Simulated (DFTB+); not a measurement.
# C9H12F3Os− (SMILES C=[CH][Os-]([CH]=C)([CH]=C)([CH]=C)[C](F)(F)F): a first try and a second

Aim: a structure relaxation of C9H12F3Os− at GFN2-xTB (COSMO acetone, angular grid 110, radii scaling 1.2).

Program for the calculation: DFTB+ 25.1.

4 further runs of the same task are left out: 1 that didn't finish, 3 set aside as unsound or not needed.

### 1 Starting point

C9H12F3Os− has 25 atoms, charge -1, and is taken as a singlet. As SMILES, `C=[CH][Os-]([CH]=C)([CH]=C)([CH]=C)[C](F)(F)F`. One bond was lengthened or shortened from a relaxed shape. The run starts from this shape.

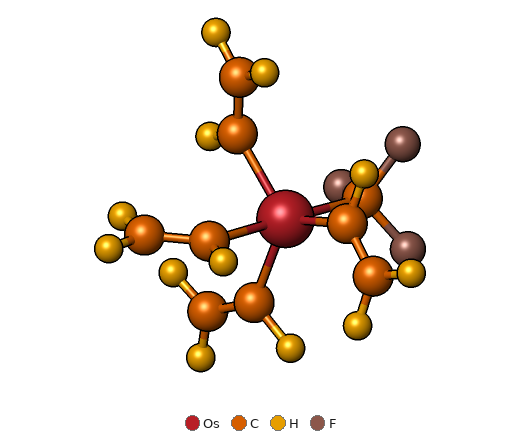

Viewed from a chosen angle; osmium red, carbon orange, hydrogen amber, fluorine brown.

### 2 The input as first written

dftb_job.py

```python
import json
import numpy as np
from ase.io.zmatrix import parse_zmatrix
from ase.calculators.dftb import Dftb
from ase.units import kcal, mol as mol_
from ase.units import Debye
from ase.optimize import LBFGS

atoms = parse_zmatrix("""
Os
C 1 2.0922
C 2 1.329027 1 129.21078
H 2 1.100605 3 113.11425 1 -179.0972
H 3 1.08166 2 122.72076 4 -179.37251
H 3 1.089472 5 113.94126 2 -179.78711
C 1 2.099405 4 158.98538 2 -177.34604
F 7 1.391742 1 113.99223 4 164.27435
F 7 1.3912 8 102.31659 1 124.74799
F 7 1.389603 9 102.37851 8 -105.79769
C 1 2.001443 2 85.5939 4 -134.47416
C 11 1.323066 1 130.84735 2 85.65269
H 11 1.105654 12 119.10233 1 -171.27734
H 12 1.081905 11 121.72998 13 178.55682
H 12 1.08494 14 115.04379 11 179.18341
C 1 2.000905 11 120.54765 13 -24.71959
C 16 1.323337 1 129.44768 11 8.96138
H 16 1.216 17 119.28335 1 -168.86422
H 17 1.082061 16 121.68252 18 177.97622
H 17 1.085015 19 115.02333 16 178.89348
C 1 2.006009 16 119.43232 18 -19.62881
C 21 1.324232 1 129.19823 16 1.21223
H 21 1.10483 22 119.05972 1 -172.76148
H 22 1.082781 21 121.70735 23 178.95631
H 22 1.085106 24 114.97489 21 179.88006
""")
start = atoms.get_positions()

atoms.calc = Dftb(
    label="dftb",
    Hamiltonian_="xTB",
    Hamiltonian_Method='"GFN2-xTB"',
    Hamiltonian_Charge=-1,
    Hamiltonian_SCCTolerance=1e-06,
    Hamiltonian_MaxSCCIterations=60,
    Hamiltonian_Filling_="Fermi",
    Hamiltonian_Filling_Temperature=100,
    Hamiltonian_Solver="QR {}",
    Hamiltonian_Solvation_="Cosmo",
    Hamiltonian_Solvation_Solvent_="fromName",
    Hamiltonian_Solvation_Solvent_empty='"acetone"',
    Hamiltonian_Solvation_RadiiScaling_="",
    Hamiltonian_Solvation_RadiiScaling_Os=1.2,
    Hamiltonian_Solvation_RadiiScaling_C=1.2,
    Hamiltonian_Solvation_RadiiScaling_H=1.2,
    Hamiltonian_Solvation_RadiiScaling_F=1.2,
    Hamiltonian_Solvation_AngularGrid=110,
    Hamiltonian_Solvation_Solver_="DomainDecomposition",
    Hamiltonian_Solvation_Solver_MaxMoment=10,
    Hamiltonian_Solvation_Solver_Accuracy=1e-08,
    ParserOptions_="",
    ParserOptions_ParserVersion=13,
    **{
        "Hamiltonian_Solvation_FreeEnergyShift [kcal/mol]": 0.0,
    },
)
opt = LBFGS(atoms, trajectory="opt.traj", logfile="-")
done = opt.run(fmax=0.005, steps=30)
print("converged:", done, "after", opt.nsteps, "steps")
print(f"Potential energy: {atoms.get_potential_energy() / (kcal / mol_):.6f} kcal/mol")
print(f"Dipole: {np.linalg.norm(atoms.get_dipole_moment()) / Debye:.4f} D")
for a, q in zip(atoms, atoms.get_charges()):
    print(f"{a.symbol}{a.index + 1} {q:+.4f}")
print("Final positions (angstrom):")
for a in atoms:
    print(f"{a.symbol:<2} {a.x:12.6f} {a.y:12.6f} {a.z:12.6f}")
print(f"largest displacement {np.linalg.norm(atoms.positions - start, axis=1).max():.4f} angstrom")
json.dump(dict(energy=atoms.get_potential_energy(), forces=atoms.get_forces().tolist(), dipole=atoms.get_dipole_moment().tolist(), charges=atoms.get_charges().tolist(),
               symbols=atoms.get_chemical_symbols(), start=start.tolist(), final=atoms.positions.tolist(), success=bool(done)), open("results.json", "w"))
```

Command:

```
$ ASE_DFTB_COMMAND="dftb+ > PREFIX.out" python dftb_job.py
```

What it wrote:

```text
Step     Time          Energy          fmax
LBFGS:    0 hh:mm:ss     -363.493811       69.174809
LBFGS:    1 hh:mm:ss     -494.169983       41.461671
LBFGS:    2 hh:mm:ss     -577.760565       28.378331
LBFGS:    3 hh:mm:ss     -631.902028       23.133164
LBFGS:    4 hh:mm:ss     -682.071250       21.819136
LBFGS:    5 hh:mm:ss     -720.460585       18.405591
LBFGS:    6 hh:mm:ss     -752.802096       16.220470
LBFGS:    7 hh:mm:ss     -778.578193       14.404964
LBFGS:    8 hh:mm:ss     -796.966443       11.618974
LBFGS:    9 hh:mm:ss     -811.520268        8.879084
LBFGS:   10 hh:mm:ss     -822.493759        6.851089
LBFGS:   11 hh:mm:ss     -830.652260        4.909966
LBFGS:   12 hh:mm:ss     -836.760461        3.621844
LBFGS:   13 hh:mm:ss     -841.167913        2.260887
LBFGS:   14 hh:mm:ss     -844.526332        1.747305
LBFGS:   15 hh:mm:ss     -847.010979        1.424496
LBFGS:   16 hh:mm:ss     -848.891003        1.261130
LBFGS:   17 hh:mm:ss     -850.339462        1.118150
LBFGS:   18 hh:mm:ss     -851.451338        0.991510
LBFGS:   19 hh:mm:ss     -852.296831        0.848740
LBFGS:   20 hh:mm:ss     -852.939960        0.724760
LBFGS:   21 hh:mm:ss     -853.425167        0.616174
LBFGS:   22 hh:mm:ss     -853.789025        0.517674
LBFGS:   23 hh:mm:ss     -854.059918        0.478540
LBFGS:   24 hh:mm:ss     -854.261127        0.438627
LBFGS:   25 hh:mm:ss     -854.404195        0.398991
LBFGS:   26 hh:mm:ss     -854.503953        0.360468
LBFGS:   27 hh:mm:ss     -854.571999        0.323867
LBFGS:   28 hh:mm:ss     -854.616189        0.289629
LBFGS:   29 hh:mm:ss     -854.642640        0.257915
LBFGS:   30 hh:mm:ss     -854.656558        0.228596
converged: False after 30 steps
Potential energy: -19708.848588 kcal/mol
Dipole: 273.0460 D
Os1 -2.1703
C2 -0.5171
C3 -0.5171
H4 -0.1299
H5 -0.1300
H6 -0.1299
C7 -0.5172
F8 +2.4612
F9 +2.4612
F10 +2.4612
C11 -0.5170
C12 -0.5171
H13 -0.1300
H14 -0.1300
H15 -0.1299
C16 -0.5170
C17 -0.5171
H18 -0.1300
H19 -0.1300
H20 -0.1299
C21 -0.5171
C22 -0.5171
H23 -0.1299
H24 -0.1300
H25 -0.1299
Final positions (angstrom):
Os    -0.147935     0.249663     0.161328
C      4.224191    -0.531407    -2.633894
C      4.163476     2.745105     1.713692
H      3.527147    -3.698520     1.118370
H      2.222111     4.796698    -0.984885
H      6.263111    -0.323033    -0.014676
C     -7.747947    -0.065077     0.126109
F     -4.730047     4.312946     0.827418
F     -4.452128    -3.019517     3.272268
F     -4.292163    -1.491692    -3.915881
C      3.659208     3.355687    -3.654218
C     -1.505364     0.473542    -5.023665
H     -1.112462     4.997027    -0.805195
H      1.855473    -1.896305    -3.501744
H     -0.142559     4.286290    -4.209016
C      4.201410     0.150098     4.588263
C     -1.096115     4.091784     3.854634
H     -0.923067    -1.992754     4.517850
H      0.784190     4.769824     1.321734
H      0.397657     1.081009     5.936905
C      3.404446    -4.302878    -2.550459
C     -1.289440    -4.679893     1.859541
H     -1.541778    -2.780820    -3.468079
H      2.299768    -2.301251     3.272017
H      0.081592    -5.597413    -1.860732
largest displacement 5.6498 angstrom
```

dftb.out:

```text
|  DFTB+ development version (commit: a23bfb2)

Reading input file 'dftb_in.hsd'
Parser version: 14

--------------------------------------------------------------------------------
***  Converting input from parser version 13 to parser version 14 ...
WARNING!
-> Keyword renamed to 'PrintForces'.
Path: dftbplusinput/Analysis/CalculateForces
Line: 6-6 (File: dftb_in.hsd)

***  Done.

Processed input in HSD format written to 'dftb_pin.hsd'

Starting initialization...
--------------------------------------------------------------------------------
WARNING!
-> Dipole printed for a charged system : origin dependent quantity
OpenMP threads:              1
Chosen random seed:          483117614
Current stacksize:           unlimited
Mode:                        Static calculation
Self consistent charges:     Yes
SCC-tolerance:                 0.100000E-05
Max. scc iterations:                     60
Shell resolved Hubbard:      Yes
Spin polarisation:           No
Nr. of up electrons:            39.000000
Nr. of down electrons:          39.000000
Periodic boundaries:         No
Electronic solver:           Standard
Mixer:                       Broyden mixer
Mixing parameter:                  0.200000
Nr. of chrg. vec. in memory:             60
Max. SCC-cycles:                         60
tblite library version:      0.3.0
-> parametrization:          GFN2-xTB
-> repulsion:                Yes
-> dispersion:               Yes
-> halogen bonding:          No
-> electrostatics:           Yes
   -> isotropic:             Yes
   -> anisotropic:           Yes
   -> third-order:           Yes
Electronic temperature:              0.100000E+03 H      0.272114E+04 eV
Initial charges:             Set automatically (system chrg:  -0.100E+01)
Included shells:            Os:  d, s, p
                             C:  s, p
                             H:  s
                             F:  s, p
Solvation:                   conductor like screening model
Dielectric constant:           2.070000E+01
Free energy shift:             0.000000E+00 H      0.000000E+00 eV
Grid points:                   2.750000E+03 total           110 per atom
Solver:                      domain decomposition
SASA model:                  No
Solvated fields rescaled:    Yes
Extra options:
                             Mulliken analysis
                             Force calculation
Force type                   original

--------------------------------------------------------------------------------

***  Geometry step: 0

 iSCC Total electronic   Diff electronic      SCC error
    1   -0.31345450E+02    0.00000000E+00    0.23740430E+01
    2   -0.31353114E+02   -0.31345450E+02    0.18999848E+01
    3   -0.31390724E+02   -0.76642902E-02    0.10477464E-01
    4   -0.31390710E+02   -0.37609205E-01    0.89243602E-02
    5   -0.31390715E+02    0.13765146E-04    0.11063082E-04
    6   -0.31390715E+02   -0.53300867E-05    0.67062612E-05
    7   -0.31390715E+02    0.69953135E-07    0.17356761E-07

Total Energy:                      -31.4080494520 H         -854.6565 eV
Extrapolated to 0K:              -4755.2461095236 H      -129396.8303 eV
Total Mermin free energy:        -9479.0841695952 H      -257939.0040 eV
Force related energy:            -9479.0841695952 H      -257939.0040 eV

Cavity information written to dftbp.cosmo

--------------------------------------------------------------------------------
--------------------------------------------------------------------------------
SCC                                    +       0.04 ( 69.0%)       0.04 ( 69.2%)
--------------------------------------------------------------------------------
Missing                                +       0.02 ( 31.0%)       0.02 ( 30.8%)
Total                                  =       0.05 (100.0%)       0.05 (100.0%)
--------------------------------------------------------------------------------
```

It took 6.3 s on 1 thread of Intel Xeon 6975P-C (Granite Rapids), shared host; peak memory 0.11 GiB.

### 3 Reading the log

No converged result was reached.

What is wrong: temperature in kelvin where hartree is read. Among its listed settings the sound run differs in this, and the input shows the rest: iteration cap 500 in place of 60; electronic temperature 300 in place of 100; max steps 200 in place of 30.

### 4 The mended input

run.py

```python
"""DFTB+ GFN2-XTB geometry optimisation with ASE"""
import json
import numpy as np
from ase.io.zmatrix import parse_zmatrix
from ase.calculators.dftb import Dftb
from ase.units import kJ, mol as mol_
from ase.units import Debye
from ase.optimize import LBFGS

mol = parse_zmatrix("""
Os
C 1 2.0922
C 2 1.329027 1 129.21078
H 2 1.100605 3 113.11425 1 -179.0972
H 3 1.08166 2 122.72076 4 -179.37251
H 3 1.089472 5 113.94126 2 -179.78711
C 1 2.099405 4 158.98538 2 -177.34604
F 7 1.391742 1 113.99223 4 164.27435
F 7 1.3912 8 102.31659 1 124.74799
F 7 1.389603 9 102.37851 8 -105.79769
C 1 2.001443 2 85.5939 4 -134.47416
C 11 1.323066 1 130.84735 2 85.65269
H 11 1.105654 12 119.10233 1 -171.27734
H 12 1.081905 11 121.72998 13 178.55682
H 12 1.08494 14 115.04379 11 179.18341
C 1 2.000905 11 120.54765 13 -24.71959
C 16 1.323337 1 129.44768 11 8.96138
H 16 1.216 17 119.28335 1 -168.86422
H 17 1.082061 16 121.68252 18 177.97622
H 17 1.085015 19 115.02333 16 178.89348
C 1 2.006009 16 119.43232 18 -19.62881
C 21 1.324232 1 129.19823 16 1.21223
H 21 1.10483 22 119.05972 1 -172.76148
H 22 1.082781 21 121.70735 23 178.95631
H 22 1.085106 24 114.97489 21 179.88006
""")
start = mol.get_positions()

mol.calc = Dftb(
    label="dftb",
    Hamiltonian_="xTB",
    Hamiltonian_Method='"GFN2-xTB"',
    Hamiltonian_Charge=-1,
    Hamiltonian_SCCTolerance=1e-06,
    Hamiltonian_MaxSCCIterations=500,
    Hamiltonian_Filling_="Fermi",
    Hamiltonian_Solver="QR {}",
    Hamiltonian_Solvation_="Cosmo",
    Hamiltonian_Solvation_Solvent_="fromName",
    Hamiltonian_Solvation_Solvent_empty='"acetone"',
    Hamiltonian_Solvation_RadiiScaling_="",
    Hamiltonian_Solvation_RadiiScaling_Os=1.2,
    Hamiltonian_Solvation_RadiiScaling_C=1.2,
    Hamiltonian_Solvation_RadiiScaling_H=1.2,
    Hamiltonian_Solvation_RadiiScaling_F=1.2,
    Hamiltonian_Solvation_AngularGrid=110,
    Hamiltonian_Solvation_Solver_="DomainDecomposition",
    Hamiltonian_Solvation_Solver_MaxMoment=10,
    Hamiltonian_Solvation_Solver_Accuracy=1e-08,
    ParserOptions_="",
    ParserOptions_ParserVersion=13,
    **{
        "Hamiltonian_Filling_Temperature [Kelvin]": 300,
        "Hamiltonian_Solvation_FreeEnergyShift [kcal/mol]": 0.0,
    },
)
opt = LBFGS(mol, trajectory="opt.traj", logfile="-")
done = opt.run(fmax=0.005, steps=200)
print("converged:", done, "after", opt.nsteps, "steps")
print(f"E: {mol.get_potential_energy() / (kJ / mol_):.6f} kJ/mol")
print(f"Dipole: {np.linalg.norm(mol.get_dipole_moment()) / Debye:.4f} D")
for a, q in zip(mol, mol.get_charges()):
    print(f"{a.symbol}{a.index + 1} {q:+.4f}")
print("Final positions (angstrom):")
for a in mol:
    print(f"{a.symbol:<2} {a.x:12.6f} {a.y:12.6f} {a.z:12.6f}")
print(f"largest displacement {np.linalg.norm(mol.positions - start, axis=1).max():.4f} angstrom")
json.dump(dict(energy=mol.get_potential_energy(), forces=mol.get_forces().tolist(), dipole=mol.get_dipole_moment().tolist(), charges=mol.get_charges().tolist(),
               symbols=mol.get_chemical_symbols(), start=start.tolist(), final=mol.positions.tolist(), success=bool(done)), open("results.json", "w"))
```

Command:

```
$ ASE_DFTB_COMMAND="dftb+ > PREFIX.out" python run.py
```

What it wrote:

```text
Step     Time          Energy          fmax
LBFGS:    0 hh:mm:ss    -1170.758324        2.105468
LBFGS:    1 hh:mm:ss    -1170.856238        1.324899
LBFGS:    2 hh:mm:ss    -1170.887231        0.957727
LBFGS:    3 hh:mm:ss    -1170.901762        0.233659
LBFGS:    4 hh:mm:ss    -1170.905521        0.171886
LBFGS:    5 hh:mm:ss    -1170.911434        0.142252
LBFGS:    6 hh:mm:ss    -1170.912770        0.119386
LBFGS:    7 hh:mm:ss    -1170.915096        0.114348
LBFGS:    8 hh:mm:ss    -1170.916804        0.115698
LBFGS:    9 hh:mm:ss    -1170.918819        0.159114
LBFGS:   10 hh:mm:ss    -1170.921315        0.159130
LBFGS:   11 hh:mm:ss    -1170.923672        0.126642
LBFGS:   12 hh:mm:ss    -1170.925311        0.127867
LBFGS:   13 hh:mm:ss    -1170.926434        0.102487
LBFGS:   14 hh:mm:ss    -1170.927200        0.087498
LBFGS:   15 hh:mm:ss    -1170.927713        0.043931
LBFGS:   16 hh:mm:ss    -1170.927945        0.031281
LBFGS:   17 hh:mm:ss    -1170.928102        0.040875
LBFGS:   18 hh:mm:ss    -1170.928264        0.044902
LBFGS:   19 hh:mm:ss    -1170.928442        0.033594
LBFGS:   20 hh:mm:ss    -1170.928600        0.031451
LBFGS:   21 hh:mm:ss    -1170.928732        0.028379
LBFGS:   22 hh:mm:ss    -1170.928860        0.025451
LBFGS:   23 hh:mm:ss    -1170.928991        0.023164
LBFGS:   24 hh:mm:ss    -1170.929101        0.019058
LBFGS:   25 hh:mm:ss    -1170.929200        0.022098
LBFGS:   26 hh:mm:ss    -1170.929311        0.021469
[... 46 lines of this table left out ...]
LBFGS:   73 hh:mm:ss    -1170.933113        0.009293
LBFGS:   74 hh:mm:ss    -1170.933131        0.010743
LBFGS:   75 hh:mm:ss    -1170.933148        0.011024
LBFGS:   76 hh:mm:ss    -1170.933163        0.008019
LBFGS:   77 hh:mm:ss    -1170.933176        0.007777
LBFGS:   78 hh:mm:ss    -1170.933187        0.007374
LBFGS:   79 hh:mm:ss    -1170.933199        0.008827
LBFGS:   80 hh:mm:ss    -1170.933211        0.008610
LBFGS:   81 hh:mm:ss    -1170.933224        0.008293
LBFGS:   82 hh:mm:ss    -1170.933238        0.009616
LBFGS:   83 hh:mm:ss    -1170.933249        0.008943
LBFGS:   84 hh:mm:ss    -1170.933258        0.005076
LBFGS:   85 hh:mm:ss    -1170.933263        0.004261
converged: True after 85 steps
E: -112977.885631 kJ/mol
Dipole: 7.3602 D
Os1 -0.1632
C2 -0.0897
C3 -0.1085
H4 +0.0407
H5 +0.0217
H6 +0.0333
C7 +0.2725
F8 -0.3244
F9 -0.3231
F10 -0.3232
C11 -0.0590
C12 -0.1056
H13 +0.0462
H14 +0.0584
H15 +0.0485
C16 -0.0600
C17 -0.1057
H18 +0.0523
H19 +0.0539
H20 +0.0458
C21 -0.0607
C22 -0.1038
H23 +0.0459
H24 +0.0608
H25 +0.0469
Final positions (angstrom):
Os    -0.014240     0.001024     0.008986
C      2.067006    -0.026441     0.007173
C      2.910547     1.001271    -0.004632
H      2.564003    -1.005103     0.043976
H      2.577488     2.028288    -0.034195
H      3.984666     0.870775     0.014022
C     -2.200160     0.007163     0.046999
F     -2.815925     1.236663     0.341474
F     -2.824992    -0.833929     0.982403
F     -2.876048    -0.352421    -1.130571
C      0.177609     1.386497    -1.431276
C      0.388979     1.229511    -2.725663
H     -0.122750     2.378089    -1.043617
H      0.716228     0.282627    -3.131991
H      0.269642     2.031269    -3.442216
C      0.314448     0.484089     1.930459
C      0.466724     1.689359     2.449460
H      0.131203    -0.377494     2.597166
H      0.685520     2.548841     1.830348
H      0.409115     1.885032     3.511710
C      0.121661    -1.925405    -0.552610
C      0.390067    -2.977898     0.199856
H     -0.251848    -2.068699    -1.582547
H      0.783031    -2.868101     1.201771
H      0.250802    -3.995891    -0.138804
largest displacement 0.2198 angstrom
```

It took 93 s on 1 thread of Intel Xeon 6975P-C (Granite Rapids), shared host; peak memory 0.08 GiB.

Steps, from the record of the run:

| step | energy from the first frame kept (eV) | largest force (eV/Å) |
| --- | --- | --- |
| 0 | 0.0000 | 2.1055 |
| 4 | -0.1472 | 0.1719 |
| 8 | -0.1585 | 0.1157 |
| 12 | -0.1670 | 0.1279 |
| 16 | -0.1696 | 0.0313 |
| 20 | -0.1703 | 0.0314 |
| 24 | -0.1708 | 0.0191 |
| 28 | -0.1713 | 0.0227 |
| 32 | -0.1718 | 0.0406 |
| 36 | -0.1724 | 0.0239 |
| 40 | -0.1728 | 0.0219 |
| 44 | -0.1730 | 0.0186 |
| 48 | -0.1734 | 0.0224 |
| 52 | -0.1737 | 0.0146 |
| 56 | -0.1740 | 0.0429 |
| 60 | -0.1743 | 0.0235 |
| 64 | -0.1745 | 0.0151 |
| 68 | -0.1747 | 0.0107 |
| 72 | -0.1748 | 0.0128 |
| 76 | -0.1748 | 0.0080 |
| 80 | -0.1749 | 0.0086 |
| 84 | -0.1749 | 0.0051 |
| 85 | -0.1749 | 0.0043 |

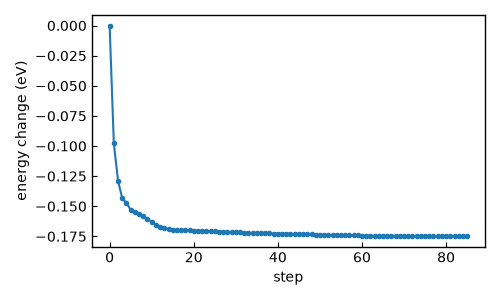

Energy along the run.

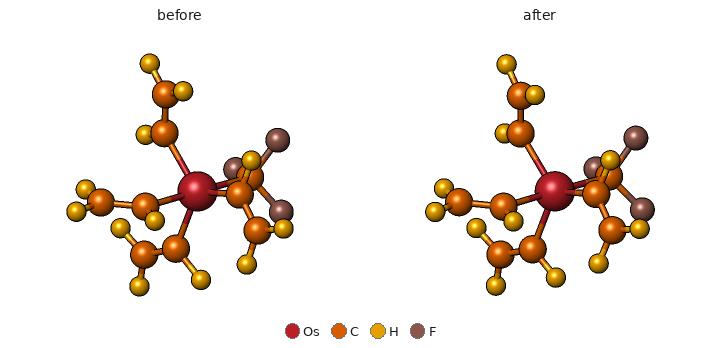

Before and after, at one scale.

After the run. Some bond lengths: Os1–C2 2.081 Å, C2–C3 1.330 Å, Os1–C7 2.186 Å, C7–F8 1.406 Å, C7–F9 1.405 Å, C7–F10 1.405 Å, Os1–C11 2.008 Å, C11–C12 1.321 Å, Os1–C16 2.008 Å, C16–C17 1.321 Å, Os1–C21 2.011 Å, C21–C22 1.321 Å, C2–H4 1.098 Å, C3–H5 1.080 Å, C3–H6 1.082 Å, C11–H13 1.106 Å. Some angles: Os1–C2–C3 128.6°, C2–Os1–C7 178.9°, C2–Os1–C11 85.0°, C2–Os1–C16 80.8°, C2–Os1–C21 85.4°, C7–Os1–C11 96.1°, C7–Os1–C16 98.4°, C7–Os1–C21 94.3°, C11–Os1–C16 120.3°, C11–Os1–C21 117.0°.

### 5 Outcome

Level: GFN2-xTB (COSMO acetone, angular grid 110, radii scaling 1.2).

```
               quantity         value
total energy at the end  -43.03100 Eh
```

**Reading.** The optimisation took 85 steps and changed the energy by -0.175 eV.
